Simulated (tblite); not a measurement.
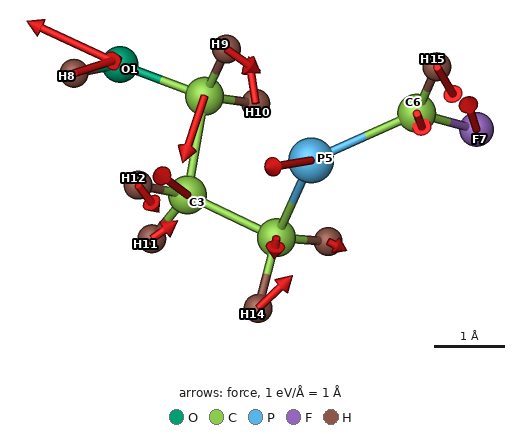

Starting geometry of C$_{4}$H$_{8}$FOP with the computed forces as red arrows. Style: ball-and-stick. Shown from a free direction.

These are results of GFN2-xTB geometry optimisation, gas phase (tblite 0.8.0), not measurements. 

### What follows when this structure is relaxed?

It isn't relaxed: the largest force vector, on the O atom, is 1.50 eV/Å. The final displacements follow the starting forces only in part (cosine between the two patterns 0.37). The largest move after the best rigid fit is that of an H atom, 0.37 Å. By element the largest moves are H 0.37 Å, F 0.32 Å, P 0.26 Å, C 0.17 Å, O 0.12 Å. Some distances before and after: H–O 0.994 → 0.964 Å, C–H 1.123 → 1.095 Å, C–H 1.109 → 1.081 Å, C–F 1.371 → 1.345 Å. Bond angles that change, for instance: C–P–C 116.4° → 101.8°, F–C–H 120.7° → 111.6°, C–C–P 104.8° → 111.7°. The energy falls by 54.1 kJ/mol in 64 geometry steps. The run took 0.35 s on 1 thread of Arm Neoverse V1, with other jobs on the host.
